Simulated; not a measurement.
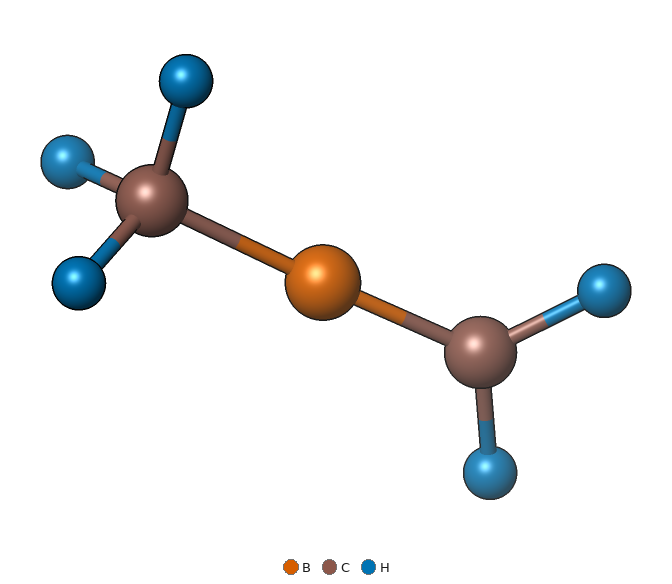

The computed structure is the end point of a PBE0-D4/def2-TZVP optimisation. Level of theory: RKS PBE0-D4/def2-TZVP.

Question: What is the harmonic zero-point energy?

Answer: 163.7 kJ/mol.

Question: What is the dispersion correction?

Answer: −8.0 kJ/mol.

Question: What is the dipole moment?

Answer: 1.76 D.

The PBE0-D4/def2-TZVP vibrational analysis behind this (8 atoms in its input) took 27 s of wall time on 4 threads of Arm Neoverse V1. The host was shared, and the program was a development build.
